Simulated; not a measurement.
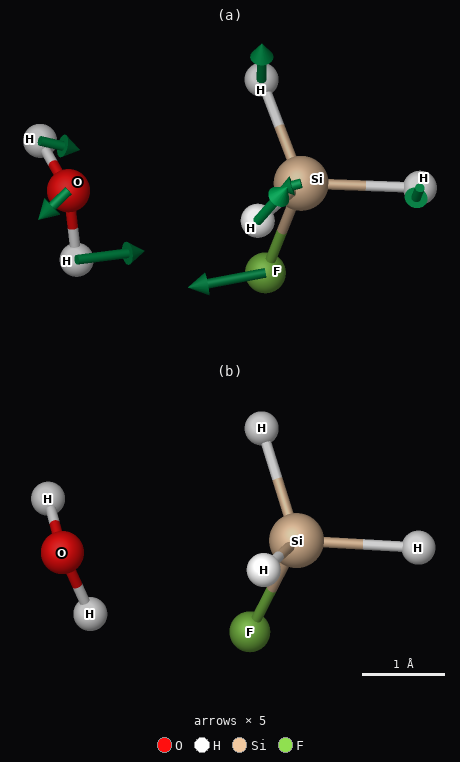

The structure of SiH5OF (coarse preliminary run) before (top) and after (bottom) a relaxation, at one scale. The green arrows give the displacements, magnified 5 times.

The picture is a ball-and-stick view, seen at a tilt.

Level of theory: RKS PBE-D4/def2-SVP.

Input
```yaml
crystal:
  periodic: [false, false, false]
  atoms:
    - {symbol: O, position_ang: [-0.103700, -0.321200, -1.728600]}
    - {symbol: H, position_ang: [-0.983200, -0.076400, -2.023600]}
    - {symbol: H, position_ang: [0.434600, 0.472900, -1.759900]}
    - {symbol: Si, position_ang: [0.107400, -0.113300, 1.114800]}
    - {symbol: F, position_ang: [0.494900, 1.323200, 0.486400]}
    - {symbol: H, position_ang: [0.272400, 0.096300, 2.550200]}
    - {symbol: H, position_ang: [1.068200, -1.057800, 0.583500]}
    - {symbol: H, position_ang: [-1.290500, -0.323700, 0.777100]}
basis:
  gaussian: {orbitals: def2-SVP}
hamiltonian: {xc: pbe, dispersion: d4}
relax: {f_tol: 0.03, max_steps: 250}
```

Command:
```bash
dft run in.yaml --threads 4 --pin off --events-out ev --progress --plain --max-ram 9574MiB
```

Q: Describe what moved and what it gained.

A: The atom that moves furthest after the best rigid fit is F5 (0.20 Å). Largest moves by element: F 0.20 Å, H 0.19 Å, O 0.10 Å, Si 0.06 Å. Some distances before and after: Si4–H7 1.448 → 1.495 Å, Si4–H6 1.460 → 1.504 Å, Si4–F5 1.615 → 1.658 Å, O1–H2 0.959 → 0.976 Å. Among the angles between lasting bonds that change: H2–O1–H3 107.0° → 101.9°, F5–Si4–H7 106.1° → 110.5°, H7–Si4–H8 117.3° → 113.3°. After 5 accepted moves (6 points after the start) the energy has fallen by 0.190 eV. Largest force component: 1.3 eV/Å at the start, 0.028 eV/Å at the end. The line search rejected the trial step at point 2 of the run. The run took 3.4 s on 4 threads of Arm Neoverse V2, on a shared host.

Limits of the set-up: the start holds two separate molecules, 2.4 Å apart at their closest, whose relative position is a soft coordinate.
